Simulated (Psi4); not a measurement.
Single-point calculation of PN

The run: single-point calculation of PN (phosphorous nitride), SMILES N#P. Method and program: HF/6-311+G**, RHF (Psi4 1.11).

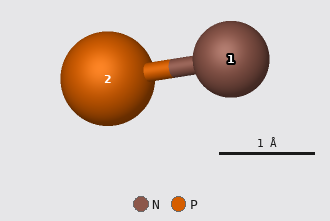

*The structure as given in the input (ball-and-stick view, seen at a tilt; atoms are numbered from 1 in the order of the input).*

Bond lengths as drawn: N–P 1.49 Å.

**Input file (np.dat)**
```
memory 1600 MB

molecule {
  0 1
  N      0.000000     0.000000     0.000000
  P      0.000000     0.000000     1.490866
  symmetry c1
}

set {
  basis 6-311+G**
  puream true
  scf_type df
  df_basis_scf def2-universal-jfit
}

e_tot, wfn = energy("hf", return_wfn=True)
print_variables()
```

Machine: 1 thread of AMD EPYC (Zen 3), 64 GiB of memory available, shared host.

Launched with:
```bash
psi4 -n 1 np.dat np.out
```

**The program's output**
```
Psi4 1.11 release

   => Loading Basis Set <=

    Name: 6-311+G**
    Role: ORBITAL
    Keyword: BASIS

         ---------------------------------------------------------
                                   SCF
                              RHF Reference
                        1 Threads,   1525 MiB Core
         ---------------------------------------------------------

  ==> Geometry <==

    Molecular point group: c1
    Full point group: C_inf_v

    Geometry (in Angstrom), charge = 0, multiplicity = 1:

       Center              X                  Y                   Z               Mass
    ------------   -----------------  -----------------  -----------------  -----------------
         N            0.000000000000     0.000000000000    -1.026700247492    14.003074004430
         P            0.000000000000     0.000000000000     0.464165752508    30.973761998420

  Running in c1 symmetry.

  Rotational constants: A = ************  B =      0.78649  C =      0.78649 [cm^-1]
  Rotational constants: A = ************  B =  23578.24836  C =  23578.24836 [MHz]
  Nuclear repulsion =   37.269350243650337

  Charge       = 0
  Multiplicity = 1
  Electrons    = 22
  Nalpha       = 11
  Nbeta        = 11

  ==> Algorithm <==

  SCF Algorithm Type is DF.
  DIIS enabled.
  MOM disabled.
  Fractional occupation disabled.
  Guess Type is SAD.
  Energy threshold   = 1.00e-06
  Density threshold  = 1.00e-06
  Integral threshold = 1.00e-12

  ==> Primary Basis <==

  Basis Set: 6-311+G**
    Blend: 6-311+G**
    Number of shells: 24
    Number of basis functions: 52
    Number of Cartesian functions: 54
    Spherical Harmonics?: true
    Max angular momentum: 2

   => Loading Basis Set <=

    Name: DEF2-UNIVERSAL-JFIT
    Role: JKFIT
    Keyword: DF_BASIS_SCF

  ==> Integral Setup <==

  DFHelper Memory: AOs need 0.003 GiB; user supplied 1.118 GiB.
  SCF_SUBTYPE=INCORE selected. In-core MEM_DF algorithm will be used.
  Using in-core AOs.

  ==> MemDFJK: Density-Fitted J/K Matrices <==

    J tasked:                   Yes
    K tasked:                   Yes
    wK tasked:                   No
    Memory [MiB]:              1144
    Algorithm:                 Core
    Schwarz Cutoff:           1E-12
    Mask sparsity (%):       0.0000
    Fitting Condition:        1E-10

   => Auxiliary Basis Set <=

  Basis Set: DEF2-UNIVERSAL-JFIT
    Blend: DEF2-UNIVERSAL-JFIT
    Number of shells: 32
    Number of basis functions: 100
    Number of Cartesian functions: 124
    Spherical Harmonics?: true
    Max angular momentum: 4

  Minimum eigenvalue in the overlap matrix is 4.7450395976E-03.
  Reciprocal condition number of the overlap matrix is 1.0231005511E-03.
    Using symmetric orthogonalization.

  ==> Pre-Iterations <==

  SCF Guess: Superposition of Atomic Densities via on-the-fly atomic UHF (no occupation information).

   -------------------------
    Irrep   Nso     Nmo
   -------------------------
     A         52      52
   -------------------------
    Total      52      52
   -------------------------

  ==> Iterations <==

                           Total Energy        Delta E     RMS |[F,P]|

   @DF-RHF iter SAD:  -392.10050893783529   -3.92101e+02   0.00000e+00
   @DF-RHF iter   1:  -392.75665100407252   -6.56142e-01   1.06976e-02 ADIIS/DIIS
   @DF-RHF iter   2:  -392.67178986421527    8.48611e-02   1.33942e-02 ADIIS/DIIS
   @DF-RHF iter   3:  -392.91790159271824   -2.46112e-01   6.24219e-04 ADIIS/DIIS
   @DF-RHF iter   4:  -392.91877007731637   -8.68485e-04   2.95738e-04 ADIIS/DIIS
   @DF-RHF iter   5:  -392.91895898015241   -1.88903e-04   1.24558e-04 ADIIS/DIIS
   @DF-RHF iter   6:  -392.91900205573290   -4.30756e-05   2.25037e-05 DIIS
   @DF-RHF iter   7:  -392.91900443331855   -2.37759e-06   5.44731e-06 DIIS
   @DF-RHF iter   8:  -392.91900456296321   -1.29645e-07   9.75047e-07 DIIS
  Energy and wave function converged.

  ==> Post-Iterations <==

    Orbital Energies [Eh]
    ---------------------

    Doubly Occupied:

       1A    -80.089188     2A    -15.613095     3A     -7.251796
       4A     -5.058328     5A     -5.010648     6A     -5.010648
       7A     -1.143218     8A     -0.664005     9A     -0.483397
      10A     -0.442360    11A     -0.442360

    Virtual:

      12A      0.031863    13A      0.031863    14A      0.053653
      15A      0.073128    16A      0.092809    17A      0.092809
      18A      0.199813    19A      0.237598    20A      0.245567
      21A      0.245567    22A      0.291124    23A      0.402998
      24A      0.402998    25A      0.518739    26A      0.836706
      27A      0.870177    28A      0.870177    29A      0.920807
      30A      0.935492    31A      0.935492    32A      1.061221
      33A      1.061221    34A      1.339054    35A      1.467874
      36A      1.824804    37A      1.824804    38A      1.838716
      39A      2.288490    40A      2.288490    41A      2.525952
      42A      2.525952    43A      3.055710    44A      4.277729
      45A      4.277729    46A      4.602578    47A      7.500486
      48A     14.996282    49A     14.996282    50A     15.244602
      51A     36.764907    52A    166.538271

    Final Occupation by Irrep:
              A
    DOCC [    11 ]
    NA   [    11 ]
    NB   [    11 ]

  @DF-RHF Final Energy:  -392.91900456296321

   => Energetics <=

    Nuclear Repulsion Energy =             37.2693502436503366
    One-Electron Energy =                -617.9585525074118095
    Two-Electron Energy =                 187.7701977007982350
    Total Energy =                       -392.9190045629632095

Computation Completed

Properties will be evaluated at   0.000000,   0.000000,   0.000000 [a0]

Properties computed using the SCF density matrix

 Multipole Moments:

 ------------------------------------------------------------------------------------
     Multipole            Electronic (a.u.)      Nuclear  (a.u.)        Total (a.u.)
 ------------------------------------------------------------------------------------

 L = 1.  Multiply by 2.5417464519 to convert [e a0] to [Debye]
 Dipole X            :          0.0000000            0.0000000            0.0000000
 Dipole Y            :          0.0000000            0.0000000            0.0000000
 Dipole Z            :          1.7580923           -0.4240837            1.3340086
 Magnitude           :                                                    1.3340086

 ------------------------------------------------------------------------------------

	total time  =          2 seconds =       0.03 minutes

  Variable Map:
  ----------------------------------------------------------------------------
  "CURRENT ENERGY"           =>    -392.919004562963
  "CURRENT REFERENCE ENERGY" =>    -392.919004562963
  "DD SOLVATION ENERGY"      =>       0.000000000000
  "HF KINETIC ENERGY"        =>     392.234726838356
  "HF POTENTIAL ENERGY"      =>    -785.153731401319
  "HF TOTAL ENERGY"          =>    -392.919004562963
  "HF VIRIAL RATIO"          =>       2.001744561809
  "NUCLEAR REPULSION ENERGY" =>      37.269350243650
  "ONE-ELECTRON ENERGY"      =>    -617.958552507412
  "PCM POLARIZATION ENERGY"  =>       0.000000000000
  "PE ENERGY"                =>       0.000000000000
  "SCF ITERATION ENERGY"     =>    -392.919004562963
  "SCF ITERATIONS"           =>       8.000000000000
  "SCF TOTAL ENERGY"         =>    -392.919004562963
  "TWO-ELECTRON ENERGY"      =>     187.770197700798

  Array Variable Map:
  ----------------------------------------------------------------------------
  "CURRENT DIPOLE"           =>       0.000000000000 ... 1.334008581551 1 by 3
  "SCF DIPOLE"               =>       0.000000000000 ... 1.334008581551 1 by 3
  "SCF TOTAL ENERGIES"       =>    -392.100508937835 ... -392.919004562963 1 by 9

    Psi4 run time: 0:00:01.99
```

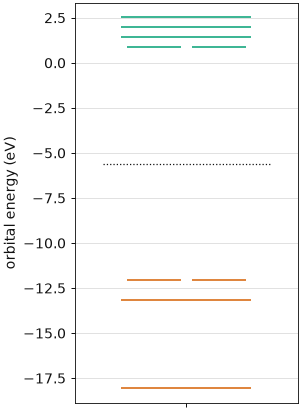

*Orbital energies near the frontier; the dotted line parts filled from empty levels, and levels within 0.02 eV of each other stand side by side.*

Highest filled −12.04 eV, lowest empty 0.87 eV, 12.91 eV apart.

**Results in brief**

- outcome: converged
- total energy: −392.919005 hartree
- basis functions: 52
- HOMO: −12.04 eV
- LUMO: 0.87 eV
- dipole moment: 3.39 D
- wall time: 3.6 s
- peak memory: 0.17 GiB

**Notes**

These settings are looser than, or depart from, a standard set-up, so the numbers are not reference values for this system. The record of the run, not the program, notes: Coulomb fitting set used for exchange.
